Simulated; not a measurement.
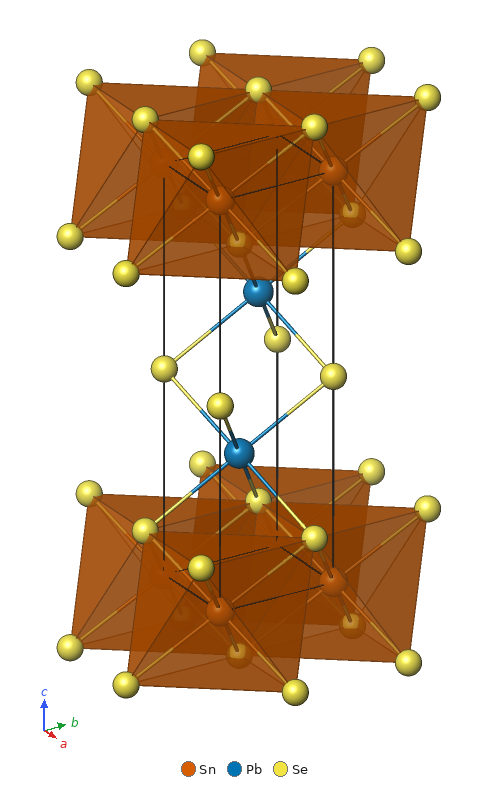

The crystal in a polyhedral representation, seen slightly off an axis. One conventional unit cell is framed, with atoms on its boundary repeated. Some atoms of the next cells are drawn as well. Cell: a = 4.36 Å, b = 4.36 Å, c = 10.69 Å, α = 90.00°, β = 90.00°, γ = 120.00°.

It goes back to a structure type filled with these elements by a generator (whether the compound takes this form wasn't checked). Earlier steps of the study may have refined or changed the cell and positions. The program was used for an electronic-structure calculation on it.

Characterise what is shown.

It has the composition SnPb$_{2}$Se$_{3}$. Its lattice is primitive hexagonal, its space group P-3m1 (No. 164). With Z = 1, the cell contains 1 Sn, 2 Pb, 3 Se. The polyhedra are SnSe6 octahedra; they share edges. Each Sn has six Se in an octahedral arrangement at about 3.0 Å. The Pb atoms are each bonded to six Se in an octahedral arrangement at about 3.1 Å. Se takes two kinds of site: 2d with three Sn and three Pb in an octahedral arrangement (about 3.0 Å to Sn, 3.1 Å to Pb); 1b with six Pb in an octahedral arrangement at about 3.1 Å. The bonds build a three-dimensional framework.

The numbers come from DFT PBE, scalar-relativistic, plane waves, PAW, using E_cut = 420 eV, 12×12×4 k-mesh, Gaussian smearing of 0.01 eV, no spin polarisation.

Classify it as metallic or gapped, with the value.

A semiconductor at this level, with a gap of 0.12 eV, direct.

What net charge does each kind of atom have (Bader)?

Sn +0.90 e; Pb +0.87 e; Se -0.88 e.

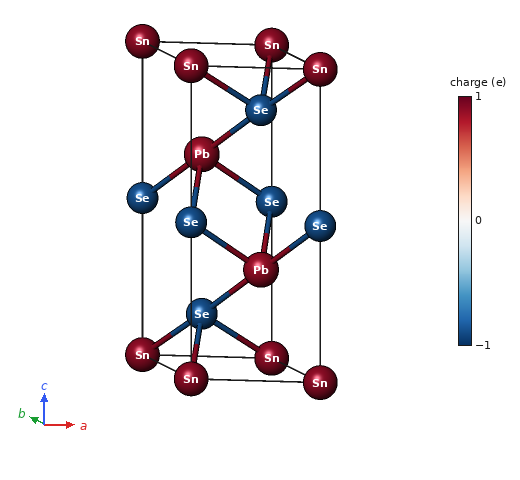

The atoms coloured by those charges. The run's cell of 6 atoms is drawn.

Does the calculation find this structure at rest?

Yes. All forces vanish to within 0.01 eV/Å. The pressure is 0.0 GPa, close to zero.

Run time: the PBE single point behind this (6 atoms in its input) needed 2 min on one thread of Intel Xeon Platinum 8488C (Sapphire Rapids), with a peak memory of 1.1 GiB. Command: `dft run input.yaml --threads 1 --pin off --max-ram 2560MiB --backend cpu --events-out ev --progress --plain --runs-dir out`. The host was shared, so the time is rough. The program was a development build.
